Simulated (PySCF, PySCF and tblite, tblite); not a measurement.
# C₅H₉BO₂: a scan of ring puckering

How do energy and shieldings of C₅H₉BO₂ (`OB(O)C[C@@H]1C=CC1`) change along ring puckering?

Programs: PySCF 2.14.0 with density-fitted response routines of our own, and tblite 0.8.0. All values are computed, except where a source is named. Atoms count from 0 throughout.

## 1. The starting structure

17 atoms, charge 0, multiplicity 1; geometry from: force field or distance geometry start.

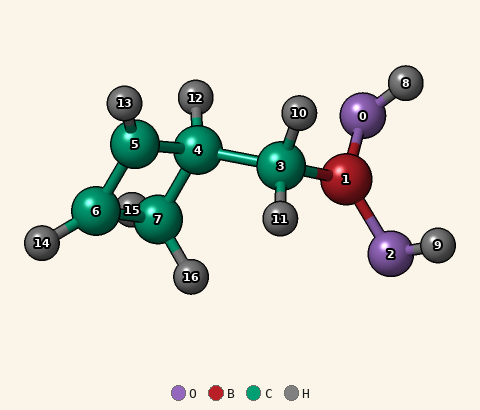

The starting geometry (oxygen purple, boron red, carbon teal, hydrogen grey), atoms numbered.

## 2. GFN2-xTB relaxation, start minimum

Job settings and geometry (Å):

```
{"job": {"xc": "GFN2-xTB", "basis": "xTB", "kind": "relax"}, "charge": 0, "multiplicity": 1}
O      2.606100     0.935000     0.032600
B      1.809000    -0.089300    -0.651600
O      2.211400    -0.548900    -1.972300
C      0.528300    -0.710900     0.062200
C     -0.526900     0.359600     0.377200
C     -1.780800    -0.226600     0.942500
C     -2.514400     0.223600    -0.153200
C     -1.282800     0.814600    -0.762300
H      3.288500     0.434500     0.544600
H      2.816400    -1.303000    -1.809400
H      0.854300    -1.182900     1.023900
H      0.102500    -1.524300    -0.571200
H     -0.147400     1.193400     1.015300
H     -2.008700    -0.771300     1.850100
H     -3.562000     0.170100    -0.436500
H     -1.361000     1.918900    -0.824400
H     -1.039600     0.319300    -1.729300
```

The run is started by

```bash
$ OMP_NUM_THREADS=1 python ens_run.py task.json out
```

This one command runs the whole study; its stages follow in the order run.

Output:

```text
step      E/eV     max force
  0    -669.93891    4.073
  1    -670.43252    2.088
  2    -670.55733    0.928
  3    -670.61173    0.780
  4    -670.64088    0.487
  5    -670.68131    0.459
  6    -670.69995    0.430
  7    -670.72731    0.352
  8    -670.75300    0.441
  9    -670.78218    0.439
 10    -670.81949    0.543
 11    -670.87388    0.966
 12    -670.95237    0.933
 13    -671.06572    1.312
 14    -671.00450    2.613
 15    -671.18759    1.778
 16    -671.22814    0.897
 17    -671.33308    0.628
 18    -671.38522    0.647
 19    -671.45792    0.836
 20    -671.53520    0.541
 21    -671.57649    0.337
 22    -671.59513    0.335
 23    -671.62101    0.426
 24    -671.64220    0.365
 25    -671.66328    0.258
 26    -671.67623    0.276
 27    -671.68448    0.198
 28    -671.68851    0.106
 29    -671.69000    0.075
 30    -671.69074    0.074
 31    -671.69160    0.072
 32    -671.69256    0.067
 33    -671.69348    0.073
 34    -671.69425    0.065
 35    -671.69499    0.078
 36    -671.69584    0.077
 37    -671.69684    0.086
 38    -671.69793    0.091
 39    -671.69911    0.083
 40    -671.70059    0.098
 41    -671.70264    0.117
 42    -671.70515    0.163
 43    -671.70741    0.149
 44    -671.70869    0.081
 45    -671.70927    0.068
 46    -671.70976    0.070
 47    -671.71041    0.069
 48    -671.71118    0.064
 49    -671.71197    0.063
 50    -671.71269    0.059
 51    -671.71336    0.061
 52    -671.71397    0.073
 53    -671.71452    0.071
 54    -671.71495    0.053
 55    -671.71522    0.032
 56    -671.71539    0.030
 57    -671.71550    0.019
 58    -671.71558    0.021
 59    -671.71564    0.016
 60    -671.71568    0.013
 61    -671.71571    0.012
 62    -671.71575    0.012
 63    -671.71580    0.017
 64    -671.71585    0.018
 65    -671.71590    0.017
 66    -671.71596    0.019
 67    -671.71604    0.019
 68    -671.71613    0.026
 69    -671.71622    0.032
 70    -671.71631    0.032
 71    -671.71640    0.029
 72    -671.71652    0.023
 73    -671.71662    0.024
 74    -671.71668    0.019
 75    -671.71672    0.018
 76    -671.71679    0.020
 77    -671.71687    0.021
 78    -671.71697    0.026
 79    -671.71708    0.025
 80    -671.71719    0.028
 81    -671.71730    0.032
 82    -671.71740    0.029
 83    -671.71749    0.025
 84    -671.71758    0.026
 85    -671.71770    0.030
 86    -671.71783    0.028
 87    -671.71794    0.026
 88    -671.71802    0.018
 89    -671.71807    0.017
 90    -671.71812    0.013
 91    -671.71814    0.012
 92    -671.71816    0.014
 93    -671.71819    0.014
 94    -671.71823    0.017
 95    -671.71829    0.018
 96    -671.71834    0.014
 97    -671.71837    0.014
 98    -671.71840    0.013
 99    -671.71844    0.016
100    -671.71849    0.013
101    -671.71852    0.011
102    -671.71854    0.010
103    -671.71855    0.010
104    -671.71855    0.008
105    -671.71856    0.005
106    -671.71856    0.005
107    -671.71857    0.004
108    -671.71857    0.003
109    -671.71857    0.002
```

The energy fell by 1.780 eV, and the atoms moved 0.38 Å (root mean square).

## 3. Relaxed scan, ring puckering

Job settings and geometry (Å):

```
{"job": {"xc": "GFN2-xTB", "basis": "xTB", "coordinate": [["t", [4, 5, 6, 7], 1]], "kind": "drive"}, "charge": 0, "multiplicity": 1}
O      2.515790     0.639274     0.158834
B      1.826854    -0.347432    -0.464580
O      2.221718    -0.904282    -1.635062
C      0.480411    -0.880085     0.211044
C     -0.527547     0.238810     0.473814
C     -1.907591    -0.190021     0.904188
C     -2.506543     0.321421    -0.165509
C     -1.232654     0.830568    -0.780098
H      3.316291     0.953553    -0.263843
H      3.031236    -0.577753    -2.031376
H      0.713639    -1.351943     1.167812
H      0.013568    -1.639310    -0.416760
H     -0.071965     0.997157     1.113194
H     -2.246060    -0.725875     1.772755
H     -3.526498     0.380035    -0.502199
H     -1.162411     1.912413    -0.887682
H     -0.945235     0.355501    -1.716354
```

Output:

```text
point  coordinate     E/eV
  0      6.800     -671.68855
  1     13.400     -671.59366
  2     19.700     -671.42836
  3     25.800     -671.18756
  4     31.800     -670.86420
```

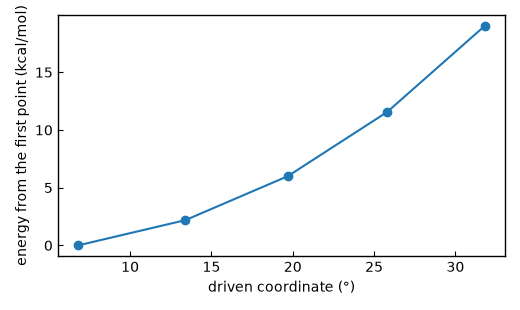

Energy along the scan.

## 4. Relaxed scan, ring puckering

job is that of step 3.

Output:

```text
point  coordinate     E/eV
  0      0.100     -671.71846
  1     -6.700     -671.68510
  2    -13.400     -671.58754
  3    -19.800     -671.42159
  4    -25.900     -671.18164
  5    -31.800     -670.86154
```

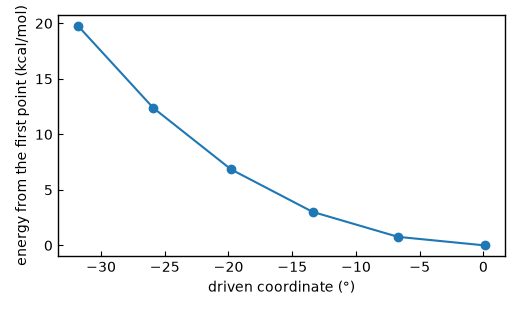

Energy along the scan.

## 5. Shieldings, coordinate held at -31.8: PBE0/pcSseg-1

Job settings and geometry (Å):

```
{"job": {"kind": "nmr", "xc": "PBE0", "basis": "pcSseg-1", "every": 1, "pop": false}, "charge": 0, "multiplicity": 1}
O      2.504570     0.562202     0.117647
B      1.773640    -0.400498    -0.494432
O      2.157140    -1.007050    -1.643229
C      0.390860    -0.842056     0.176243
C     -0.478817     0.352528     0.537751
C     -1.888767     0.039378     0.967000
C     -2.274345    -0.054557    -0.310504
C     -1.261824     0.982895    -0.718563
H      3.327537     0.824809    -0.296786
H      2.990476    -0.734308    -2.030857
H      0.597971    -1.396714     1.094711
H     -0.163323    -1.510716    -0.482284
H      0.102755     1.060539     1.137971
H     -2.253784    -0.401955     1.881071
H     -3.200713    -0.340437    -0.784073
H     -1.581996     2.001384    -0.543164
H     -0.768958     0.895538    -1.690167
```

Output:

```text
coarse grid: 14272 points
cycle   1  E = -370.5745872193  dE =  1.250e+00  |g| = 8.985e-01  |ddm| = 3.602e+00
cycle   2  E = -370.4774838895  dE =  9.710e-02  |g| = 1.178e+00  |ddm| = 1.472e+00
cycle   3  E = -370.7282889086  dE = -2.508e-01  |g| = 6.800e-02  |ddm| = 8.509e-01
cycle   4  E = -370.7290643445  dE = -7.754e-04  |g| = 2.987e-02  |ddm| = 7.102e-02
cycle   5  E = -370.7292672534  dE = -2.029e-04  |g| = 6.198e-03  |ddm| = 3.124e-02
cycle   6  E = -370.7292744894  dE = -7.236e-06  |g| = 2.487e-03  |ddm| = 8.114e-03
final grid: 138016 points
cycle   7  E = -370.7959835129  dE = -4.356e-05  |g| = 1.122e-02  |ddm| = 4.569e-02
cycle   8  E = -370.7959563214  dE =  2.719e-05  |g| = 1.582e-02  |ddm| = 2.596e-02
cycle   9  E = -370.7960121037  dE = -5.578e-05  |g| = 1.808e-03  |ddm| = 1.469e-02
cycle  10  E = -370.7960129104  dE = -8.067e-07  |g| = 4.328e-04  |ddm| = 1.922e-03
cycle  11  E = -370.7960129525  dE = -4.206e-08  |g| = 1.329e-04  |ddm| = 4.686e-04
cycle  12  E = -370.7960129561  dE = -3.599e-09  |g| = 3.099e-05  |ddm| = 1.311e-04
cycle  13  E = -370.7960129563  dE = -1.839e-10  |g| = 8.830e-06  |ddm| = 3.545e-05
converged SCF energy = -370.7960129563

GIAO shielding tensors (ppm)
atom      isotropic    diamagn.    paramagn.     s11        s22        s33       span
  0 O      216.492     386.542    -170.049    129.130    256.816    263.531    134.400
  1 B       71.742     194.013    -122.271     54.308     67.551     93.366     39.058
  2 O      211.407     383.492    -172.085    127.347    248.739    258.135    130.788
  3 C      147.682     250.435    -102.753    103.561    162.992    176.493     72.932
  4 C      140.694     242.263    -101.569    123.478    136.133    162.470     38.992
  5 C       19.458     257.941    -238.483    -97.943      6.782    149.535    247.478
  6 C       30.160     255.247    -225.088    -91.277     26.042    155.714    246.991
  7 C      145.109     249.706    -104.596    123.882    146.196    165.250     41.367
  8 H       28.426      30.167      -1.741     23.096     23.397     38.786     15.690
  9 H       28.368      29.420      -1.052     23.117     23.260     38.728     15.610
 10 H       29.758      30.493      -0.736     27.060     28.580     33.633      6.573
 11 H       31.357      31.560      -0.203     28.215     30.754     35.104      6.889
 12 H       28.592      31.149      -2.557     24.675     28.038     33.063      8.388
 13 H       24.559      32.251      -7.692     23.163     24.404     26.111      2.947
 14 H       25.055      31.617      -6.562     23.277     23.797     28.092      4.815
 15 H       28.795      31.288      -2.493     25.057     27.444     33.885      8.828
 16 H       29.693      31.473      -1.779     25.804     29.217     34.059      8.255
```

It took 29 s on 1 thread of Arm Neoverse V2, shared host; peak memory 0.82 GiB.

In short: HOMO -6.65 eV, LUMO -0.06 eV; dipole 2.73 D.

The fields below are evaluated on a grid from the run's orbitals.

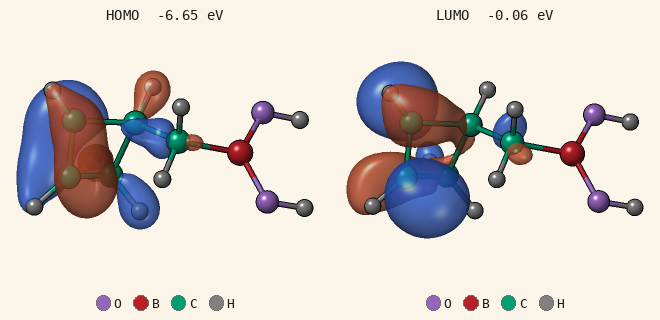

PBE0/pcSseg-1 orbitals near the gap, drawn at the value that encloses 70 % of each; the two colours are the two signs.

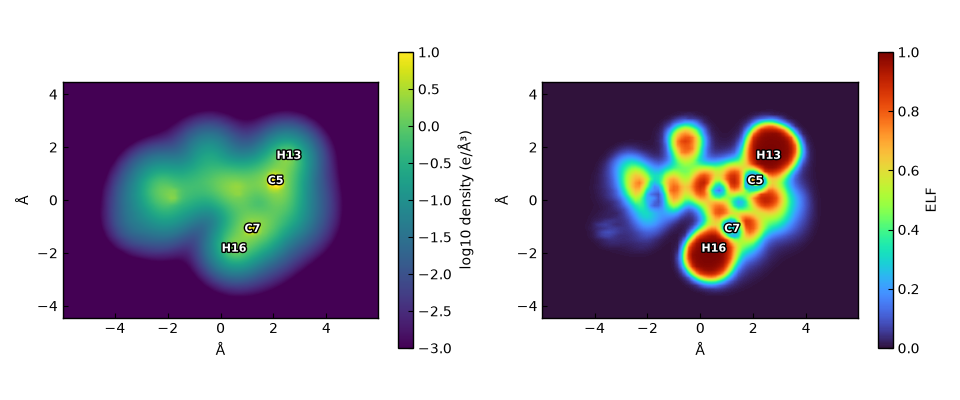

Density (left) and ELF (right) in a plane through or near 4 of the atoms.

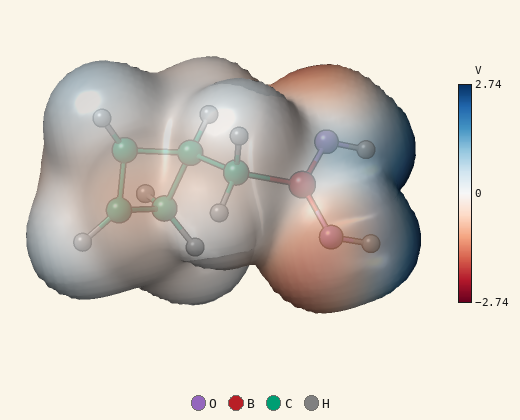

The potential that a unit positive charge feels on the 0.002 e/bohr³ surface, from -1.35 V near O2 to 2.74 V near H9.

## 6. Shieldings, coordinate held at -6.7: PBE0/pcSseg-1

Job settings and geometry (Å):

```
{"job": {"kind": "nmr", "xc": "PBE0", "basis": "pcSseg-1", "every": 1, "pop": false}, "charge": 0, "multiplicity": 1}
O      2.521000     0.616813     0.154459
B      1.816658    -0.358073    -0.470373
O      2.206608    -0.926156    -1.637144
C      0.456793    -0.865171     0.199632
C     -0.516404     0.277576     0.487382
C     -1.896162    -0.141372     0.928122
C     -2.474290     0.229546    -0.209334
C     -1.230045     0.865351    -0.765248
H      3.327441     0.917119    -0.267079
H      3.023398    -0.616236    -2.031890
H      0.679703    -1.363825     1.145284
H     -0.033897    -1.598015    -0.441378
H     -0.026996     1.022717     1.118555
H     -2.233757    -0.655063     1.810687
H     -3.481715     0.201801    -0.585825
H     -1.258951     1.952960    -0.799192
H     -0.872566     0.480220    -1.719826
```

Output:

```text
coarse grid: 14272 points
cycle   1  E = -370.6059469502  dE =  1.240e+00  |g| = 9.044e-01  |ddm| = 3.643e+00
cycle   2  E = -370.5084047221  dE =  9.754e-02  |g| = 1.184e+00  |ddm| = 1.460e+00
cycle   3  E = -370.7626582875  dE = -2.543e-01  |g| = 7.059e-02  |ddm| = 8.366e-01
cycle   4  E = -370.7635067422  dE = -8.485e-04  |g| = 3.062e-02  |ddm| = 7.161e-02
cycle   5  E = -370.7637188420  dE = -2.121e-04  |g| = 6.799e-03  |ddm| = 2.864e-02
cycle   6  E = -370.7637273725  dE = -8.531e-06  |g| = 2.984e-03  |ddm| = 7.821e-03
final grid: 138016 points
cycle   7  E = -370.8298746571  dE = -4.254e-05  |g| = 1.099e-02  |ddm| = 3.031e-02
cycle   8  E = -370.8298490196  dE =  2.564e-05  |g| = 1.542e-02  |ddm| = 2.085e-02
cycle   9  E = -370.8299023788  dE = -5.336e-05  |g| = 1.501e-03  |ddm| = 1.206e-02
cycle  10  E = -370.8299029307  dE = -5.519e-07  |g| = 3.497e-04  |ddm| = 1.507e-03
cycle  11  E = -370.8299029576  dE = -2.694e-08  |g| = 1.245e-04  |ddm| = 3.572e-04
cycle  12  E = -370.8299029608  dE = -3.146e-09  |g| = 2.673e-05  |ddm| = 9.923e-05
cycle  13  E = -370.8299029609  dE = -1.251e-10  |g| = 7.687e-06  |ddm| = 2.768e-05
converged SCF energy = -370.8299029609

GIAO shielding tensors (ppm)
atom      isotropic    diamagn.    paramagn.     s11        s22        s33       span
  0 O      216.292     386.611    -170.319    127.078    257.068    264.729    137.651
  1 B       71.512     194.371    -122.859     53.410     68.256     92.870     39.460
  2 O      210.796     383.687    -172.891    126.362    247.983    258.044    131.681
  3 C      161.242     250.903     -89.662    143.399    162.582    177.743     34.344
  4 C      143.663     244.093    -100.429    133.029    148.371    149.590     16.561
  5 C       31.479     254.483    -223.004    -74.761     25.169    144.030    218.792
  6 C       42.816     256.624    -213.808    -69.009     44.138    153.321    222.329
  7 C      147.630     249.311    -101.681    130.466    151.771    160.652     30.185
  8 H       28.427      30.221      -1.793     23.086     23.344     38.853     15.767
  9 H       28.381      29.534      -1.153     23.111     23.166     38.866     15.756
 10 H       30.417      30.875      -0.457     26.946     28.526     35.781      8.835
 11 H       31.137      32.036      -0.899     27.886     30.530     34.996      7.110
 12 H       28.701      31.420      -2.719     24.953     28.685     32.464      7.512
 13 H       25.193      31.984      -6.790     24.348     25.200     26.032      1.684
 14 H       25.418      31.623      -6.204     24.099     24.663     27.493      3.394
 15 H       28.962      30.405      -1.443     26.538     26.843     33.504      6.966
 16 H       29.848      31.219      -1.371     26.069     29.979     33.495      7.426
```

It took 21 s on 1 thread of Arm Neoverse V2, shared host; peak memory 0.88 GiB.

In short: HOMO -6.94 eV, LUMO 0.54 eV; dipole 2.92 D.

## 7. Shieldings, coordinate held at 19.7: PBE0/pcSseg-1

Job settings and geometry (Å):

```
{"job": {"kind": "nmr", "xc": "PBE0", "basis": "pcSseg-1", "every": 1, "pop": false}, "charge": 0, "multiplicity": 1}
O      2.485091     0.698803     0.183818
B      1.851785    -0.320371    -0.447241
O      2.277676    -0.848377    -1.620224
C      0.531038    -0.922191     0.219297
C     -0.546701     0.141147     0.433575
C     -1.944371    -0.290309     0.807918
C     -2.504894     0.586351    -0.023362
C     -1.249112     0.741526    -0.836968
H      3.266562     1.059695    -0.237218
H      3.066365    -0.472932    -2.015082
H      0.772762    -1.353897     1.192837
H      0.126153    -1.723907    -0.398603
H     -0.170263     0.926656     1.085104
H     -2.304347    -0.872973     1.637677
H     -3.519584     0.874795    -0.237032
H     -0.945983     1.744265    -1.144340
H     -1.202612     0.067119    -1.685228
```

Output:

```text
coarse grid: 14272 points
cycle   1  E = -370.5954224241  dE =  1.238e+00  |g| = 9.042e-01  |ddm| = 3.629e+00
cycle   2  E = -370.4989755823  dE =  9.645e-02  |g| = 1.182e+00  |ddm| = 1.487e+00
cycle   3  E = -370.7520112542  dE = -2.530e-01  |g| = 7.229e-02  |ddm| = 8.614e-01
cycle   4  E = -370.7529121360  dE = -9.009e-04  |g| = 3.089e-02  |ddm| = 7.411e-02
cycle   5  E = -370.7531274946  dE = -2.154e-04  |g| = 7.353e-03  |ddm| = 2.958e-02
cycle   6  E = -370.7531368824  dE = -9.388e-06  |g| = 3.687e-03  |ddm| = 8.461e-03
cycle   7  E = -370.7531402071  dE = -3.325e-06  |g| = 6.855e-04  |ddm| = 3.489e-03
final grid: 138016 points
cycle   8  E = -370.8198304810  dE = -4.534e-05  |g| = 1.009e-02  |ddm| = 3.155e-02
cycle   9  E = -370.8198151192  dE =  1.536e-05  |g| = 1.334e-02  |ddm| = 2.055e-02
cycle  10  E = -370.8198536946  dE = -3.858e-05  |g| = 1.128e-03  |ddm| = 1.152e-02
cycle  11  E = -370.8198539654  dE = -2.708e-07  |g| = 3.454e-04  |ddm| = 1.124e-03
cycle  12  E = -370.8198539902  dE = -2.476e-08  |g| = 1.523e-04  |ddm| = 3.884e-04
cycle  13  E = -370.8198539956  dE = -5.369e-09  |g| = 2.260e-05  |ddm| = 1.334e-04
cycle  14  E = -370.8198539957  dE = -9.800e-11  |g| = 7.150e-06  |ddm| = 3.018e-05
converged SCF energy = -370.8198539957

GIAO shielding tensors (ppm)
atom      isotropic    diamagn.    paramagn.     s11        s22        s33       span
  0 O      216.834     386.726    -169.892    128.903    257.748    263.851    134.948
  1 B       71.698     194.207    -122.509     53.677     68.473     92.943     39.266
  2 O      210.704     383.513    -172.809    125.683    247.512    258.918    133.235
  3 C      163.495     250.250     -86.755    149.378    161.881    179.227     29.849
  4 C      141.960     244.503    -102.542    125.041    138.933    161.907     36.866
  5 C       32.466     254.778    -222.313    -75.206     29.576    143.027    218.233
  6 C       41.937     258.788    -216.852    -74.023     42.836    156.997    231.020
  7 C      147.654     248.301    -100.647    130.337    153.245    159.380     29.043
  8 H       28.433      30.263      -1.829     23.064     23.369     38.868     15.805
  9 H       28.393      29.539      -1.146     23.106     23.202     38.872     15.765
 10 H       30.540      30.580      -0.040     26.931     28.540     36.149      9.218
 11 H       30.991      31.826      -0.835     27.851     30.020     35.101      7.250
 12 H       28.496      31.741      -3.245     23.989     28.930     32.569      8.580
 13 H       25.243      31.815      -6.572     23.969     25.151     26.610      2.641
 14 H       25.298      31.874      -6.575     23.909     24.745     27.241      3.332
 15 H       29.300      30.749      -1.449     25.604     27.786     34.511      8.908
 16 H       29.529      31.406      -1.877     27.394     28.704     32.489      5.095
```

It took 22 s on 1 thread of Arm Neoverse V2, shared host; peak memory 0.83 GiB.

This run: HOMO -6.82 eV, LUMO 0.30 eV; dipole 2.77 D.

## 8. Shieldings, coordinate held at -19.8: PBE0/pcSseg-1

Job settings and geometry (Å):

```
{"job": {"kind": "nmr", "xc": "PBE0", "basis": "pcSseg-1", "every": 1, "pop": false}, "charge": 0, "multiplicity": 1}
O      2.520343     0.585590     0.128314
B      1.792440    -0.379398    -0.483908
O      2.173300    -0.978055    -1.637917
C      0.416961    -0.841871     0.187076
C     -0.499230     0.333226     0.514037
C     -1.887467    -0.055523     0.956650
C     -2.382530     0.060200    -0.274448
C     -1.240794     0.927072    -0.736110
H      3.338359     0.856306    -0.290967
H      3.001366    -0.699241    -2.032265
H      0.627908    -1.374111     1.117229
H     -0.110966    -1.536941    -0.465842
H      0.041375     1.057160     1.130090
H     -2.231158    -0.533299     1.857869
H     -3.350601    -0.116081    -0.712078
H     -1.449122     1.989032    -0.647331
H     -0.789401     0.717037    -1.707125
```

Output:

```text
coarse grid: 14272 points
cycle   1  E = -370.5954419492  dE =  1.246e+00  |g| = 9.025e-01  |ddm| = 3.609e+00
cycle   2  E = -370.4977659461  dE =  9.768e-02  |g| = 1.182e+00  |ddm| = 1.480e+00
cycle   3  E = -370.7511034499  dE = -2.533e-01  |g| = 6.903e-02  |ddm| = 8.539e-01
cycle   4  E = -370.7519050498  dE = -8.016e-04  |g| = 3.035e-02  |ddm| = 7.165e-02
cycle   5  E = -370.7521129918  dE = -2.079e-04  |g| = 6.727e-03  |ddm| = 3.092e-02
cycle   6  E = -370.7521212763  dE = -8.285e-06  |g| = 2.967e-03  |ddm| = 8.556e-03
final grid: 138016 points
cycle   7  E = -370.8188335846  dE = -4.269e-05  |g| = 1.123e-02  |ddm| = 3.354e-02
cycle   8  E = -370.8188050440  dE =  2.854e-05  |g| = 1.596e-02  |ddm| = 2.396e-02
cycle   9  E = -370.8188624799  dE = -5.744e-05  |g| = 1.719e-03  |ddm| = 1.399e-02
cycle  10  E = -370.8188632142  dE = -7.343e-07  |g| = 3.782e-04  |ddm| = 1.760e-03
cycle  11  E = -370.8188632458  dE = -3.151e-08  |g| = 1.255e-04  |ddm| = 3.982e-04
cycle  12  E = -370.8188632489  dE = -3.142e-09  |g| = 2.847e-05  |ddm| = 1.067e-04
cycle  13  E = -370.8188632490  dE = -1.478e-10  |g| = 8.206e-06  |ddm| = 3.340e-05
converged SCF energy = -370.8188632490

GIAO shielding tensors (ppm)
atom      isotropic    diamagn.    paramagn.     s11        s22        s33       span
  0 O      216.458     386.529    -170.071    127.978    257.061    264.335    136.357
  1 B       71.618     194.142    -122.524     53.806     68.005     93.042     39.236
  2 O      210.944     383.611    -172.667    126.723    248.138    257.970    131.246
  3 C      155.165     250.730     -95.565    125.018    163.317    177.161     52.143
  4 C      142.620     243.154    -100.534    129.373    142.479    156.009     26.636
  5 C       25.620     256.085    -230.465    -84.751     15.495    146.118    230.869
  6 C       36.821     256.455    -219.634    -77.577     35.098    152.942    230.519
  7 C      146.413     249.200    -102.788    127.560    149.806    161.872     34.312
  8 H       28.415      30.165      -1.750     23.080     23.352     38.814     15.734
  9 H       28.376      29.480      -1.105     23.107     23.203     38.817     15.711
 10 H       30.111      30.745      -0.633     26.962     28.601     34.771      7.809
 11 H       31.245      31.865      -0.619     28.044     30.702     34.989      6.945
 12 H       28.728      31.363      -2.635     24.944     28.336     32.905      7.961
 13 H       24.911      32.040      -7.129     23.900     24.851     25.982      2.082
 14 H       25.236      31.734      -6.497     23.815     24.116     27.778      3.963
 15 H       28.836      30.775      -1.939     26.025     27.050     33.434      7.409
 16 H       29.889      31.293      -1.403     25.875     29.757     34.036      8.160
```

It took 22 s on 1 thread of Arm Neoverse V2, shared host; peak memory 0.85 GiB.

Key values: HOMO -6.84 eV, LUMO 0.35 eV; dipole 2.84 D.

[end of part 1 of 4]
